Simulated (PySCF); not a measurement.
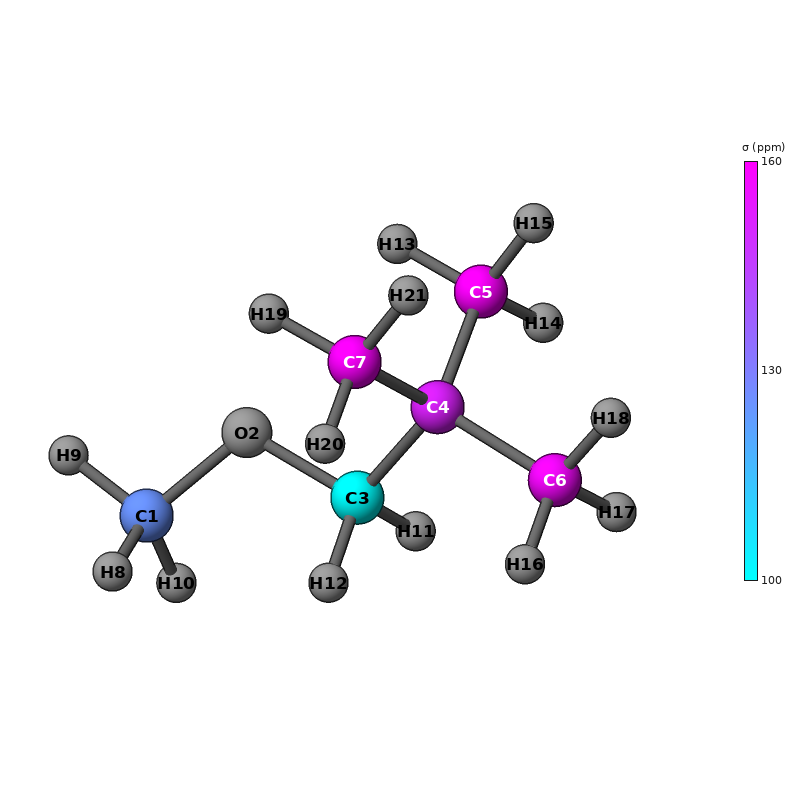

Atoms are coloured by their isotropic NMR shieldings (C only, the others grey). Geometry: an image of a reaction path computed with GFN2-xTB, not a minimum. Properties computed with GIAO PBE0/pcSseg-1 NMR shielding, non-relativistic, gas phase (PySCF 2.14.0).

> Which C atom is the most shielded (lowest chemical shift)?

C5 (159.6 ppm).

> Which C atom is the least shielded (highest chemical shift)?

C3 (100.1 ppm).

> How wide is the range of C shifts?

59.5 ppm.

Give the isotropic NMR shieldings of the C atoms atom by atom.

| atom | σ (ppm) |
| --- | --- |
| C1 | 125.2 |
| C3 | 100.1 |
| C4 | 152.0 |
| C5 | 159.6 |
| C6 | 158.0 |
| C7 | 159.3 |

Time and hardware: the PBE0/pcSseg-1 NMR shielding run behind this (21 atoms in its input) took 55 s of wall time on one thread of AMD EPYC 7571, with a peak memory of 0.93 GiB. The host was shared, so the time is rough.
